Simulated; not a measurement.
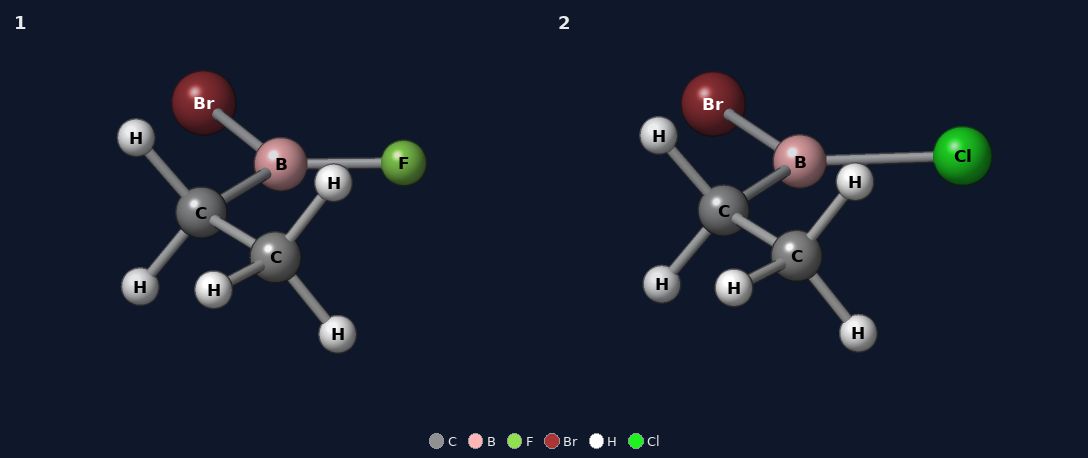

2 molecules with one skeleton, seen from the same side and at one scale. Each species is neutral and a spin singlet. Computed geometries: PBE0-D4/def2-TZVP optimisations, one conformation each. Properties computed with an electronic-structure code.

One atom differs, called X below: F in panel 1, Cl in panel 2. Their formulas are C2H5BBrF (`CCB(F)Br`), C2H5BBrCl (`CCB(Cl)Br`).

In which is the length of X–B larger (PBE0-D4/def2-TZVP)?

In panel 2 (X = Cl).

In which is the HOMO–LUMO gap larger (ωB97M-V/def2-QZVPP)?

In panel 1 (X = F).

Give the values. With PBE0-D4/def2-TZVP: length of X–B (Å), angle X–B–Br (°). With ωB97M-V/def2-QZVPP: HOMO energy (Kohn–Sham orbital) (eV), HOMO–LUMO gap (eV). With r2SCAN-D4/def2-TZVPP: dipole moment (D).

| quantity | 1 (F) | 2 (Cl) | 2 − 1 |
| --- | --- | --- | --- |
| length of X–B (Å) | 1.317 | 1.744 | +0.427 |
| angle X–B–Br (°) | 116.2 | 117.6 | +1.4 |
| HOMO energy (Kohn–Sham orbital) (eV) | −10.69 | −10.58 | +0.11 |
| HOMO–LUMO gap (eV) | 12.05 | 11.25 | −0.80 |
| dipole moment (D) | 1.78 | 1.56 | −0.22 |

Timing: 6 timed runs behind this (inputs of 10 atoms) needed 4 to 33 s of wall time each (median 18 s), on 4 threads of Arm Neoverse V2 (where recorded). Some hosts were shared, and the program was a development build.
